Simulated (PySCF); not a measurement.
# Run report: C2H5B, geometry relaxation

The run: geometry relaxation of C2H5B. Method and program: PBE0-D3(BJ)/def2-SVP geometry optimisation, gas phase (PySCF 2.14.0).

It belongs to a series of runs on one base structure; here: H on C replaced by BH2.

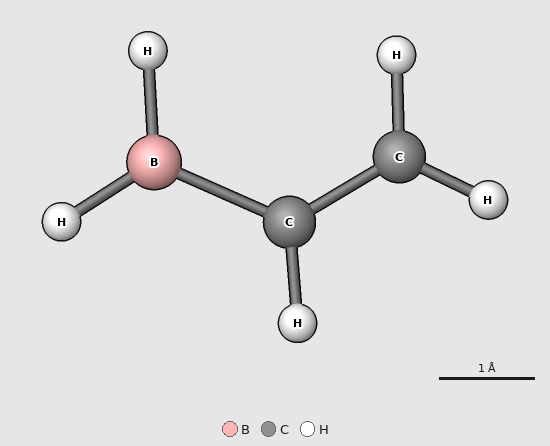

The input geometry (ball-and-stick view, seen on its broad side). Bond lengths as drawn: B–C 1.56 Å, B–H 1.16 to 1.19 Å, C–C 1.35 Å and C–H 1.04 to 1.08 Å.

Input:
```
{"job": {"xc": "PBE0", "basis": "def2-SVP", "d3": "d3bj", "grid": 1, "shake": 0.01, "kind": "geom"}, "charge": 0, "multiplicity": 1}
B      1.327150     0.011220     0.116100
C     -0.148620    -0.496560     0.084390
C     -1.228770     0.281640    -0.132200
H      2.234070    -0.692430     0.291900
H      1.507130     1.169830    -0.064650
H     -0.336780    -1.544660     0.241190
H     -1.094770     1.342970    -0.287600
H     -2.204270    -0.091160    -0.146120
```

The first line tells a small driver script what to run in PySCF; the rest is the geometry in Å.

Hardware: 1 CPU thread, shared host.

Command:
```bash
OMP_NUM_THREADS=1 python <driver script> task.json out
```

What the program printed:
```
step   0  E = -103.80138074  max force = 0.045116
step   1  E = -103.80556089  max force = 0.011032
step   2  E = -103.80588178  max force = 0.002013
step   3  E = -103.80592321  max force = 0.002411
step   4  E = -103.80595378  max force = 0.000753
step   5  E = -103.80596059  max force = 0.000125
optimisation converged
```

Trajectory as extended XYZ (Å, eV, eV/Å), 6 frames, from step=0 to step=5:
```
8
Properties=species:S:1:pos:R:3:forces:R:3 step=0 energy=-2824.57944
B     1.3272    0.0112    0.1161   -1.6821   0.4026  -0.2374
C    -0.1486   -0.4966    0.0844    0.4195   0.4022  -0.0331
C    -1.2288    0.2816   -0.1322    2.3200   0.3710   0.1740
H     2.2341   -0.6924    0.2919    0.9079  -0.8172   0.2147
H     1.5071    1.1698   -0.0646    0.1776   0.6239  -0.0721
H    -0.3368   -1.5447    0.2412   -0.1822  -0.8077   0.1140
H    -1.0948    1.3430   -0.2876   -0.0350   0.5634  -0.1152
H    -2.2043   -0.0912   -0.1461   -1.9257  -0.7382  -0.0449
8
Properties=species:S:1:pos:R:3:forces:R:3 step=1 energy=-2824.69319
B     1.2372    0.0316   -0.1536    0.2445  -0.1255   0.2496
C    -0.1828   -0.5428   -0.0038   -0.0256  -0.0945  -0.0621
C    -1.2582    0.2614   -0.0767   -0.5673  -0.1593  -0.1319
H     2.2193   -0.6744   -0.0231   -0.1018   0.0854  -0.1002
H     1.3905    1.2137   -0.3671   -0.0437   0.0047  -0.0282
H    -0.3623   -1.6177    0.1436    0.0513   0.0824  -0.0129
H    -1.1504    1.3415   -0.2196    0.0269   0.0312  -0.0152
H    -2.2988   -0.1228   -0.0305    0.4157   0.1756   0.1009
8
Properties=species:S:1:pos:R:3:forces:R:3 step=2 energy=-2824.70192
B     1.2426    0.0248   -0.1313    0.0227   0.0535  -0.1028
C    -0.1863   -0.5419   -0.0139   -0.0418  -0.1035  -0.0239
C    -1.2676    0.2577   -0.0934    0.0178   0.0333   0.0515
H     2.2315   -0.6684   -0.0391   -0.0676  -0.0205   0.0320
H     1.3847    1.2085   -0.3447   -0.0083   0.0298   0.0349
H    -0.3627   -1.6144    0.1353    0.0082  -0.0127   0.0481
H    -1.1502    1.3358   -0.2515   -0.0206   0.0115   0.0045
H    -2.2976   -0.1116    0.0077    0.0897   0.0086  -0.0443
8
Properties=species:S:1:pos:R:3:forces:R:3 step=3 energy=-2824.70305
B     1.2346    0.0298   -0.1371    0.0321  -0.0602  -0.0283
C    -0.1865   -0.5545   -0.0160    0.0199   0.1240  -0.0337
C    -1.2575    0.2587   -0.0944   -0.0201  -0.0333   0.0423
H     2.2173   -0.6680   -0.0405    0.0280   0.0029   0.0073
H     1.3706    1.2172   -0.3380   -0.0157  -0.0082   0.0163
H    -0.3606   -1.6260    0.1429   -0.0103   0.0137   0.0155
H    -1.1373    1.3366   -0.2539    0.0226  -0.0219  -0.0002
H    -2.2862   -0.1033    0.0061   -0.0566  -0.0170  -0.0192
8
Properties=species:S:1:pos:R:3:forces:R:3 step=4 energy=-2824.70388
B     1.2404    0.0277   -0.1425   -0.0017   0.0098   0.0387
C    -0.1854   -0.5447   -0.0170   -0.0147  -0.0088   0.0012
C    -1.2638    0.2586   -0.0912    0.0257   0.0163  -0.0201
H     2.2193   -0.6752   -0.0400    0.0070  -0.0012  -0.0178
H     1.3830    1.2153   -0.3365   -0.0045  -0.0047  -0.0069
H    -0.3594   -1.6155    0.1463    0.0027  -0.0081  -0.0034
H    -1.1484    1.3368   -0.2502   -0.0024   0.0019  -0.0038
H    -2.2912   -0.1123    0.0003   -0.0121  -0.0051   0.0120
8
Properties=species:S:1:pos:R:3:forces:R:3 step=5 energy=-2824.70406
B     1.2394    0.0268   -0.1389    0.0050   0.0058  -0.0043
C    -0.1861   -0.5469   -0.0155    0.0032  -0.0064   0.0035
C    -1.2624    0.2590   -0.0923   -0.0021   0.0001  -0.0064
H     2.2222   -0.6723   -0.0441   -0.0059  -0.0046  -0.0018
H     1.3779    1.2144   -0.3343   -0.0013   0.0030   0.0041
H    -0.3610   -1.6179    0.1465   -0.0012   0.0012   0.0036
H    -1.1446    1.3367   -0.2533    0.0002   0.0006   0.0018
H    -2.2910   -0.1093    0.0010    0.0019   0.0002  -0.0005
```

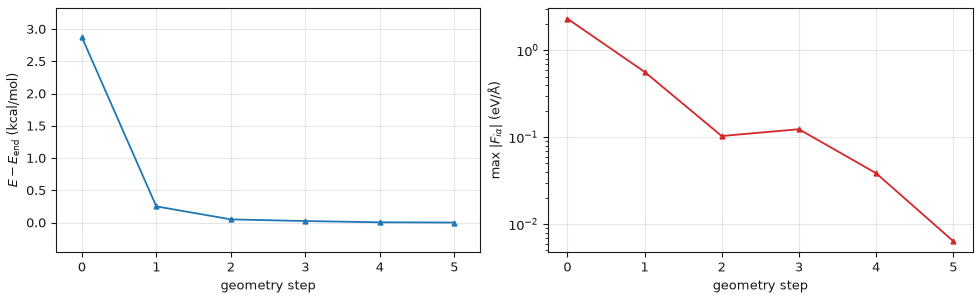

Progress of the relaxation, step by step (steps are counted from 0).

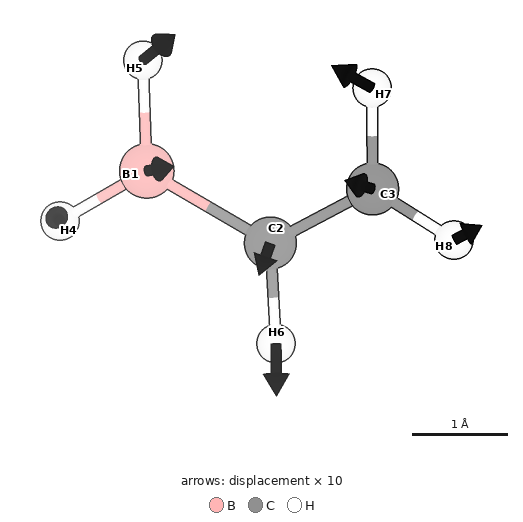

The starting structure with the displacements as black arrows, magnified 10 times (ball-and-stick view, seen at a tilt). The two geometries are laid on each other by the best rigid fit. The largest moves after the best rigid fit, 0.057 Å, are those of H5 and H6. By element the largest moves are H 0.057 Å, C 0.037 Å, B 0.035 Å. Distances before and after: C3–H8 1.044 → 1.097 Å, B1–H4 1.161 → 1.210 Å, B1–H5 1.186 → 1.212 Å, C2–H6 1.076 → 1.097 Å. Among the angles that change: B1–C2–C3 124.9° → 120.8°, B1–C2–H6 118.6° → 121.5°. Over 5 geometry steps the energy falls by 2.87 kcal/mol. Largest force component: 2.3 eV/Å at the start, 0.0064 eV/Å at the end. (Atoms are counted from 1 in the order of the input.)

Key numbers:

| quantity | value |
| --- | --- |
| outcome | converged |
| total energy | −103.805961 hartree |
| dipole moment | 1.39 D |
| point group | Cs |
| wall time | 6.2 s |
| peak memory | 0.3 GiB |

Hardware: one thread of Arm Neoverse V1. The machine was shared with other jobs.
